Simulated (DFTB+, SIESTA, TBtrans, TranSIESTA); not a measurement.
# Transport through 1,3-benzenedithiolate between two C chains

Which level of theory is enough for the transmission of 1,3-benzenedithiolate between two C chains? The current runs along the third cell vector; the first and last atoms are layers of the leads.

Method: PBE, numerical atomic orbitals (DZP), PseudoDojo norm-conserving files converted to PSML; other levels are named step by step, in the first sound run; inputs show where later runs differ, in SIESTA 5.4.2, TranSIESTA 5.4.2, TBtrans 5.4.2, DFTB+ 25.1 with libNEGF and DFTB+ 25.1.

### Step 1. Starting point

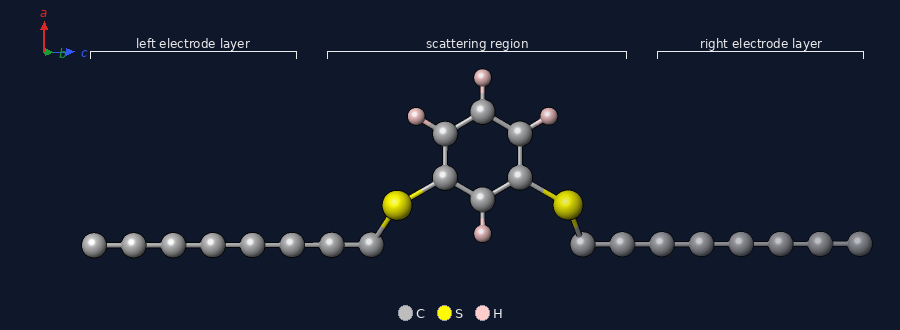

The starting structure, seen from the side, with the c axis across the page (carbon light grey, sulfur yellow, hydrogen pink).

The cell holds 28 atoms: 22 C, 2 S and 4 H. Its edges and angles: a = 17.145 Å, b = 9.000 Å, c = 26.032 Å, α = 90.0°, β = 90.0°, γ = 90.0°. Regions: left electrode layer, 6 atoms (6 C); scattering region, 16 atoms (10 C, 2 S and 4 H); right electrode layer, 6 atoms (6 C). Vacuum lies along a and b. The structure's axis is c.

Coordinates:

```xyz
28
Lattice="17.1446 0.0000 0.0000 0.0000 9.0000 0.0000 0.0000 0.0000 26.0319" Properties=species:S:1:pos:R:3
C     8.5723    4.5000    0.6400
C     8.5723    4.5000    1.9200
C     8.5723    4.5000    3.2000
C     8.5723    4.5000    4.4800
C     8.5723    4.5000    5.7600
C     8.5723    4.5000    7.0400
C     8.5723    4.5000    8.3200
C     8.5723    4.5000    9.6000
S     9.8377    5.5175   10.2526
H    12.6650    5.5171   10.8725
C    10.7124    5.5043   11.8029
C    12.1096    5.5109   11.8078
H     8.9289    5.5258   13.0159
C    10.0157    5.5084   13.0159
C    12.8074    5.5133   13.0159
H    13.8946    5.5207   13.0160
C    12.1096    5.5109   14.2241
C    10.7124    5.5043   14.2290
H    12.6650    5.5171   15.1594
S     9.8377    5.5175   15.7793
C     8.5723    4.5000   16.4319
C     8.5723    4.5000   17.7119
C     8.5723    4.5000   18.9919
C     8.5723    4.5000   20.2719
C     8.5723    4.5000   21.5519
C     8.5723    4.5000   22.8319
C     8.5723    4.5000   24.1119
C     8.5723    4.5000   25.3919
```

### Step 2. The electrode

The half-infinite leads enter through self-energies, which come from the Hamiltonian of one bulk principal layer. This run also gives the lead's Fermi level, to which the junction is matched.

Input file ELEC.fdf:

```
SystemLabel ELEC
NumberOfAtoms 6
NumberOfSpecies 3
%block ChemicalSpeciesLabel
  1 6 C
  2 16 S
  3 1 H
%endblock ChemicalSpeciesLabel
LatticeConstant 1.0 Ang
%block LatticeVectors
  17.144562 0.000000 0.000000
  0.000000 9.000000 0.000000
  0.000000 0.000000 7.680000
%endblock LatticeVectors
AtomicCoordinatesFormat Ang
%block AtomicCoordinatesAndAtomicSpecies
  8.572281 4.500000 0.640000 1
  8.572281 4.500000 1.920000 1
  8.572281 4.500000 3.200000 1
  8.572281 4.500000 4.480000 1
  8.572281 4.500000 5.760000 1
  8.572281 4.500000 7.040000 1
%endblock AtomicCoordinatesAndAtomicSpecies
XC.Functional GGA
XC.Authors PBE
PAO.BasisSize DZP
PAO.EnergyShift 0.01 Ry
PAO.SplitNorm 0.15
Mesh.Cutoff 250 Ry
ElectronicTemperature 300 K
Spin non-polarized
MaxSCFIterations 200
SCF.MustConverge true
SCF.DM.Tolerance 0.0001
SCF.H.Tolerance 0.001 eV
SCF.Mixer.Method Pulay
SCF.Mixer.Weight 0.1
SCF.Mixer.History 10
WriteMullikenPop 1
%block kgrid.MonkhorstPack
  1 0 0 0.0
  0 1 0 0.0
  0 0 40 0.0
%endblock kgrid.MonkhorstPack
Diag.ParallelOverK true
TS.HS.Save true
```

The run is started by

```sh
$ OMP_NUM_THREADS=1 siesta ELEC.fdf > dzp.lead.out
```

The log of the run:

```text
[set-up: chosen lines alone; mixer, timer, moment and ruler lines and repeats of a warning are left out throughout]
                           *  WELCOME TO SIESTA  *
reinit: Reading from file ELEC.fdf
reinit: System Label: ELEC
%block PAO.Basis                 # Define Basis set
# WARNING: This information might be incomplete!
C                     2                    # Species label, number of l-shells
 n=2   0   2                         # n, l, Nzeta
   4.484      3.048
   1.000      1.000
 n=2   1   2 P   1                   # n, l, Nzeta, Polarization, NzetaPol
   5.436      3.692
   1.000      1.000
S                     2                    # Species label, number of l-shells
 n=3   0   2                         # n, l, Nzeta
   4.449      3.085
   1.000      1.000
 n=3   1   2 P   1                   # n, l, Nzeta, Polarization, NzetaPol
   5.501      3.851
   1.000      1.000
H                     1                    # Species label, number of l-shells
 n=1   0   2 P   1                   # n, l, Nzeta, Polarization, NzetaPol
   5.233      3.529
   1.000      1.000
%endblock PAO.Basis
siesta: System type = chain
initatomlists: Number of atoms, orbitals, and projectors:      6    78    48
redata: Spin configuration                          = none
redata: Mesh Cutoff                                 =   250.0000 Ry
redata: Max. number of SCF Iter                     =      200
Total number of electrons:    24.000000
siesta: k-grid: Number of k-points = 21
Attempting to read DM from file... Failed...
InitMesh: MESH = 180 x 90 x 80 = 1296000
InitMesh: Mesh cutoff (required, used) =   250.000   276.377 Ry
[...]
iscf     Eharris(eV)        E_KS(eV)     FreeEng(eV)     dDmax    Ef(eV) dHmax(eV)
   scf:    1     -981.217789     -973.692713     -973.696399  1.930715 -6.345003  3.859819
   scf:    2     -973.997835     -973.847330     -973.851015  0.010753 -6.098801  3.280359
   scf:    3     -974.534922     -974.262631     -974.266311  0.067535 -4.741890  0.082980
   scf:    4     -974.116946     -974.200819     -974.204502  0.031200 -5.404303  1.295178
   scf:    5     -974.304169     -974.263058     -974.266738  0.028274 -4.819385  0.020347
mix: Pulay -- inversion failed, > SVD [rank/size] 2 / 4
   scf:    6     -974.263078     -974.263071     -974.266751  0.000470 -4.809674  0.000453
   scf:    7     -974.263071     -974.263071     -974.266752  0.000014 -4.809717  0.000468
SCF Convergence by DM+H criterion
max |DM_out - DM_in|         :     0.0000139303
max |H_out - H_in|      (eV) :     0.0004684603
SCF cycle converged after 7 iterations
[...]
siesta: E_KS(eV) =             -974.2631
[...]
Max    0.004784    constrained
[...]
siesta: Final energy (eV):
siesta:  Band Struct. =    -313.993551
siesta:       Kinetic =     656.701577
siesta:       Hartree =    1776.719343
siesta:         Edftu =       0.000000
siesta:       Eso     =       0.000000
siesta:    Ext. field =       0.000000
siesta:         Exch. =    -314.770170
siesta:         Corr. =     -28.551678
siesta:     Bulk bias =       0.000000
siesta:   Exch.-corr. =    -343.321848
siesta:  Ion-electron =   -4150.575996
siesta:       Ion-ion =    1086.213854
siesta:       Ekinion =       0.000000
siesta: D3 dispersion =       0.000000
siesta:         Total =    -974.263071
siesta:         Fermi =      -4.809717
[...]
WARNING: BASIS_ENTHALPY and BASIS_HARRIS_ENTHALPY files are deprecated. They will be removed in future releases.
[...]
Mulliken Atomic Populations:
Atom #   charge [q] valence [e]  Species
     1     0.000021    3.999979  C
     2    -0.000042    4.000042  C
     3     0.000021    3.999979  C
     4     0.000021    3.999979  C
     5    -0.000042    4.000042  C
     6     0.000021    3.999979  C
--------------------
 Total    -0.000000
[...]
InitMesh               1       0.032       0.032     0.22
[...]
Job completed
Job completed
```

The job ended after 15 s (1 MPI rank of Intel Xeon Platinum 8488C (Sapphire Rapids), shared host; peak memory 0.33 GiB).

Numbers from this step:

| Property | Result |
| --- | --- |
| free energy | -974.2668 eV |
| Fermi energy | -4.810 eV |
| orbitals | 78 |
| largest coupling past the next principal layer | 0 eV |

SIESTA lists orbital radii in bohr. The longest on the lead's atoms, 5.44 bohr, is 2.88 Å, so two such orbitals overlap up to 5.75 Å; the nearest atoms of layers two apart are 8.96 Å apart. The projectors of the pseudopotentials let the Hamiltonian reach a little farther than the overlap.

The open system couples each principal layer to its neighbours alone. The stored Hamiltonian has no element past the next layer.

(Continued in part 2 of 4.)

[Logs are printed without paths, hosts, clocks, repeated set-up lines and the standing remarks that a program may print on its own settings, such as how far it seeks lower states.]

[Hosts, paths, dates, database ids (printed as entryN), source tags and the programs' standing remarks are cut or masked in the printed files.]

[The hand estimate by Mott's formula is printed only where it lies within 25 % of the full integral.]
